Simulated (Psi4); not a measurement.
## Calculation of the molecule and its ions, with input and output: SiH3O (charge −1)

SiH3O, charge −1, computed with EP2/6-31G*, RHF, DKH2 (Psi4 1.11).

The run did not end well. The geometry comes from this level: GFN2-xTB.

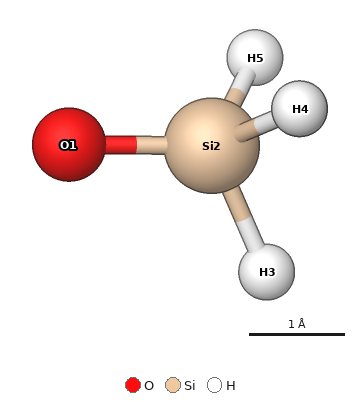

Fig. 1: The structure (ball-and-stick view, seen at a tilt; atoms are numbered from 1 in the order of the input).

Outcome

| quantity | value |
| --- | --- |
| outcome | ended with an error |
| hardware | 1 thread of AMD EPYC (Zen 5), 16 GiB of memory available, shared host |
| wall time | 1.5 s |
| peak memory | 0.2 GiB |

Settings chosen away from the usual ones: ints_tolerance set to 1e-08; basis_guess set to STO-3G. The run ended with an error: “Fatal Error: Molecule::point_group: Molecular point group has not been set.”

Input (calc.py)
```python
import psi4

psi4.set_memory('1600 MB')
psi4.set_num_threads(1)
psi4.core.set_output_file('psi4.out', False)

molecule = psi4.geometry("""
-1 1
O
Si 1 1.534609
H 2 1.515556 1 116.09745
H 2 1.515887 3 102.12054 1 127.29268
H 2 1.51598 3 102.1329 4 105.37686
""")

psi4.set_options({
    'basis': '6-31G*',
    'reference': 'rhf',
    'scf_type': 'pk',
    'ep2_num_ip': 4,
    'ep2_num_ea': 0,
    'ints_tolerance': 1e-08,
    'basis_guess': 'STO-3G',
    'relativistic': 'dkh',
    'dkh_order': 2,
})

energy_value = psi4.energy('ep2')
print('E =', round(energy_value, 9))
```

Launched with:
```bash
python calc.py
```

What the program printed
```
Relativistic analytic gradients are not implemented yet, re-routing to finite differences.

  //>>>>>>>>>>>>>>>>>>>>>>>>>>>>>>>>>>>//
  //      Guess SCF, STO-3G Basis      //
  //<<<<<<<<<<<<<<<<<<<<<<<<<<<<<<<<<<<//

   => Loading Basis Set <=

    Name: STO-3G
    Role: ORBITAL
    Keyword: BASIS

         ---------------------------------------------------------
                           SCF Castup computation
         ---------------------------------------------------------
                                   SCF
                              RHF Reference
                        1 Threads,   1525 MiB Core
         ---------------------------------------------------------

  ==> Geometry <==

    Molecular point group: c1
    Full point group: C1

    Geometry (in Angstrom), charge = -1, multiplicity = 1:

       Center              X                  Y                   Z               Mass
    ------------   -----------------  -----------------  -----------------  -----------------
         O            0.000012324555    -0.000028573294    -1.055195114419    15.994914619570
         SI           0.000012324555    -0.000028573294     0.479413885581    27.976926534650
         H            0.000012324555    -1.361069326971     1.146105760414     1.007825032230
         H           -1.179069589728     0.680831734326     1.145828529543     1.007825032230
         H            1.178519539506     0.681484257794     1.146389421694     1.007825032230

  Running in c1 symmetry.

  Rotational constants: A =      3.00864  B =      0.54359  C =      0.54356 [cm^-1]
  Rotational constants: A =  90196.65038  B =  16296.36441  C =  16295.54566 [MHz]
  Nuclear repulsion =   58.863473918778809

  Charge       = -1
  Multiplicity = 1
  Electrons    = 26
  Nalpha       = 13
  Nbeta        = 13

  ==> Algorithm <==

  SCF Algorithm Type is PK.
  DIIS enabled.
  MOM disabled.
  Fractional occupation disabled.
  Guess Type is SAD.
  Energy threshold   = 1.00e-08
  Density threshold  = 1.00e-08
  Integral threshold = 1.00e-08

  ==> Primary Basis <==

  Basis Set: STO-3G
    Blend: STO-3G
    Number of shells: 11
    Number of basis functions: 17
    Number of Cartesian functions: 17
    Spherical Harmonics?: true
    Max angular momentum: 1

   => Loading Basis Set <=

    Name: (STO-3G AUX)
    Role: DECON
    Keyword: BASIS_RELATIVISTIC

  ==> Integral Setup <==

  Using in-core PK algorithm.
   Calculation information:
      Number of atoms:                   5
      Number of AO shells:              11
      Number of primitives:             33
      Number of atomic orbitals:        17
      Number of basis functions:        17

      Integral cutoff                 1.00e-08
      Number of threads:                 1

  Performing in-core PK
  Using 23562 doubles for integral storage.
  We computed 2139 shell quartets total.
  Whereas there are 2211 unique shell quartets.

  ==> DiskJK: Disk-Based J/K Matrices <==

    J tasked:                  Yes
    K tasked:                  Yes
    wK tasked:                  No
    Memory [MiB]:             1144
    Schwarz Cutoff:          1E-08

    Computing 2-order Douglas-Kroll-Hess integrals.
    Adding Douglas-Kroll-Hess corrections to the potential integrals.
  Minimum eigenvalue in the overlap matrix is 3.0085575845E-01.
  Reciprocal condition number of the overlap matrix is 1.5781636774E-01.
    Using symmetric orthogonalization.

  ==> Pre-Iterations <==

  SCF Guess: Superposition of Atomic Densities via on-the-fly atomic UHF (no occupation information).

   -------------------------
    Irrep   Nso     Nmo
   -------------------------
     A         17      17
   -------------------------
    Total      17      17
   -------------------------

  ==> Iterations <==

                        Total Energy        Delta E     RMS |[F,P]|

   @RHF iter SAD:  -359.86205766509067   -3.59862e+02   0.00000e+00
   @RHF iter   1:  -361.28713120917996   -1.42507e+00   2.19993e-02 DIIS/ADIIS
   @RHF iter   2:  -361.39092411482392   -1.03793e-01   1.40463e-02 DIIS/ADIIS
   @RHF iter   3:  -361.43133875085528   -4.04146e-02   2.10737e-03 DIIS/ADIIS
   @RHF iter   4:  -361.43319273494689   -1.85398e-03   3.97549e-04 DIIS/ADIIS
   @RHF iter   5:  -361.43329682075830   -1.04086e-04   2.91127e-05 DIIS
   @RHF iter   6:  -361.43329713759965   -3.16841e-07   4.17603e-06 DIIS
   @RHF iter   7:  -361.43329714445650   -6.85685e-09   3.71185e-07 DIIS
   @RHF iter   8:  -361.43329714450618   -4.96811e-11   5.00898e-08 DIIS
   @RHF iter   9:  -361.43329714450681   -6.25278e-13   5.35954e-09 DIIS
  Energy and wave function converged.

  ==> Post-Iterations <==

    Orbital Energies [Eh]
    ---------------------

    Doubly Occupied:

       1A    -67.814159     2A    -19.620223     3A     -5.687460
       4A     -3.679165     5A     -3.677555     6A     -3.677554
       7A     -0.771417     8A     -0.365473     9A     -0.158780
      10A     -0.158626    11A      0.008234    12A      0.091552
      13A      0.091585

    Virtual:

      14A      0.807374    15A      0.842429    16A      0.842758
      17A      1.006234

    Final Occupation by Irrep:
              A
    DOCC [    13 ]
    NA   [    13 ]
    NB   [    13 ]

  @RHF Final Energy:  -361.43329714450681

   => Energetics <=

    Nuclear Repulsion Energy =             58.8634739187788085
    One-Electron Energy =                -629.7554610988825061
    Two-Electron Energy =                 209.4586900355968737
    Total Energy =                       -361.4332971445068097

Computation Completed

  //>>>>>>>>>>>>>>>>>>>>>>>>>>>>>>>>>>>//
  //                SCF                //
  //<<<<<<<<<<<<<<<<<<<<<<<<<<<<<<<<<<<//

   => Loading Basis Set <=

    Name: 6-31G*
    Role: ORBITAL
    Keyword: BASIS

         ---------------------------------------------------------
                                   SCF
                              RHF Reference
                        1 Threads,   1525 MiB Core
         ---------------------------------------------------------

  ==> Geometry <==

    Molecular point group: c1
    Full point group: C1

    Geometry (in Angstrom), charge = -1, multiplicity = 1:

       Center              X                  Y                   Z               Mass
    ------------   -----------------  -----------------  -----------------  -----------------
         O            0.000012324555    -0.000028573294    -1.055195114419    15.994914619570
         SI           0.000012324555    -0.000028573294     0.479413885581    27.976926534650
         H            0.000012324555    -1.361069326971     1.146105760414     1.007825032230
         H           -1.179069589728     0.680831734326     1.145828529543     1.007825032230
         H            1.178519539506     0.681484257794     1.146389421694     1.007825032230

  Running in c1 symmetry.

  Rotational constants: A =      3.00864  B =      0.54359  C =      0.54356 [cm^-1]
  Rotational constants: A =  90196.65038  B =  16296.36441  C =  16295.54566 [MHz]
  Nuclear repulsion =   58.863473918778816

  Charge       = -1
  Multiplicity = 1
  Electrons    = 26
  Nalpha       = 13
  Nbeta        = 13

  ==> Algorithm <==

  SCF Algorithm Type is PK.
  DIIS enabled.
  MOM disabled.
  Fractional occupation disabled.
  Guess Type is SAD.
  Energy threshold   = 1.00e-08
  Density threshold  = 1.00e-08
  Integral threshold = 1.00e-08

  ==> Primary Basis <==

  Basis Set: 6-31G*
    Blend: 6-31G*
    Number of shells: 20
    Number of basis functions: 40
    Number of Cartesian functions: 40
    Spherical Harmonics?: false
    Max angular momentum: 2

   => Loading Basis Set <=

    Name: (6-31G* AUX)
    Role: DECON
    Keyword: BASIS_RELATIVISTIC

  Computing basis projection from STO-3G to 6-31G*

  ==> Integral Setup <==

  Using in-core PK algorithm.
   Calculation information:
      Number of atoms:                   5
      Number of AO shells:              20
      Number of primitives:             54
      Number of atomic orbitals:        40
      Number of basis functions:        40

      Integral cutoff                 1.00e-08
      Number of threads:                 1

  Performing in-core PK
  Using 673220 doubles for integral storage.
  We computed 21637 shell quartets total.
  Whereas there are 22155 unique shell quartets.

  ==> DiskJK: Disk-Based J/K Matrices <==

    J tasked:                  Yes
    K tasked:                  Yes
    wK tasked:                  No
    Memory [MiB]:             1144
    Schwarz Cutoff:          1E-08

    Computing 2-order Douglas-Kroll-Hess integrals.
    Adding Douglas-Kroll-Hess corrections to the potential integrals.
  Minimum eigenvalue in the overlap matrix is 9.5612917498E-03.
  Reciprocal condition number of the overlap matrix is 1.7840783629E-03.
    Using symmetric orthogonalization.

  ==> Pre-Iterations <==

  SCF Guess: Orbitals guess was supplied from a previous computation.

   -------------------------
    Irrep   Nso     Nmo
   -------------------------
     A         40      40
   -------------------------
    Total      40      40
   -------------------------

  ==> Iterations <==

                        Total Energy        Delta E     RMS |[F,P]|

   @RHF iter   0:  -365.55158610064092   -3.65552e+02   2.63638e-02
   @RHF iter   1:  -366.02465814132154   -4.73072e-01   1.08255e-02 DIIS/ADIIS
   @RHF iter   2:  -366.07034184308054   -4.56837e-02   8.03282e-03 DIIS/ADIIS
   @RHF iter   3:  -366.10848951718646   -3.81477e-02   9.08926e-04 DIIS/ADIIS
   @RHF iter   4:  -366.11046984870291   -1.98033e-03   2.61938e-04 DIIS/ADIIS
   @RHF iter   5:  -366.11067434183565   -2.04493e-04   3.58757e-05 DIIS
   @RHF iter   6:  -366.11067762920101   -3.28737e-06   6.91785e-06 DIIS
   @RHF iter   7:  -366.11067771093599   -8.17350e-08   1.17371e-06 DIIS
   @RHF iter   8:  -366.11067771355459   -2.61861e-09   2.25730e-07 DIIS
   @RHF iter   9:  -366.11067771365629   -1.01693e-10   3.59319e-08 DIIS
   @RHF iter  10:  -366.11067771365794   -1.64846e-12   5.18949e-09 DIIS
  Energy and wave function converged.

  ==> Post-Iterations <==

    Orbital Energies [Eh]
    ---------------------

    Doubly Occupied:

       1A    -68.709829     2A    -20.235962     3A     -5.913678
       4A     -3.996409     5A     -3.996409     6A     -3.995772
       7A     -0.959218     8A     -0.457663     9A     -0.271333
      10A     -0.271218    11A     -0.242094    12A     -0.153144
      13A     -0.153109

    Virtual:

      14A      0.367116    15A      0.426009    16A      0.426124
      17A      0.509264    18A      0.535694    19A      0.623595
      20A      0.623635    21A      0.833748    22A      1.075468
      23A      1.075472    24A      1.107183    25A      1.107234
      26A      1.328662    27A      1.441868    28A      1.597979
      29A      1.598047    30A      1.643978    31A      1.644222
      32A      1.747630    33A      1.800229    34A      2.434656
      35A      2.434670    36A      2.657223    37A      2.657237
      38A      3.336997    39A      3.502946    40A      4.304165

    Final Occupation by Irrep:
              A
    DOCC [    13 ]
    NA   [    13 ]
    NB   [    13 ]

  @RHF Final Energy:  -366.11067771365794

   => Energetics <=

    Nuclear Repulsion Energy =             58.8634739187788156
    One-Electron Energy =                -631.2366271256790924
    Two-Electron Energy =                 206.2624754932423059
    Total Energy =                       -366.1106777136579922

Computation Completed

Properties will be evaluated at   0.000000,   0.000000,   0.000000 [a0]

Properties computed using the SCF density matrix

 Multipole Moments:

 ------------------------------------------------------------------------------------
     Multipole            Electronic (a.u.)      Nuclear  (a.u.)        Total (a.u.)
 ------------------------------------------------------------------------------------

 L = 1.  Multiply by 2.5417464519 to convert [e a0] to [Debye]
 Dipole X            :          0.0008482           -0.0005038            0.0003444
 Dipole Y            :         -0.0023556            0.0011680           -0.0011876
 Dipole Z            :         -2.5362106            3.2287052            0.6924946
 Magnitude           :                                                    0.6924957

 ------------------------------------------------------------------------------------

	total time  =          1 seconds =       0.02 minutes
   => Loading Basis Set <=

    Name: (6-31G* AUX)
    Role: RIFIT
    Keyword: DF_BASIS_EP2

         ---------------------------------------------------------
                  Second-Order Electron Propagator Theory

         ---------------------------------------------------------
```

Standard output
```
Traceback (most recent call last):
  [frames left out]
RuntimeError:
Fatal Error: Molecule::point_group: Molecular point group has not been set.
```
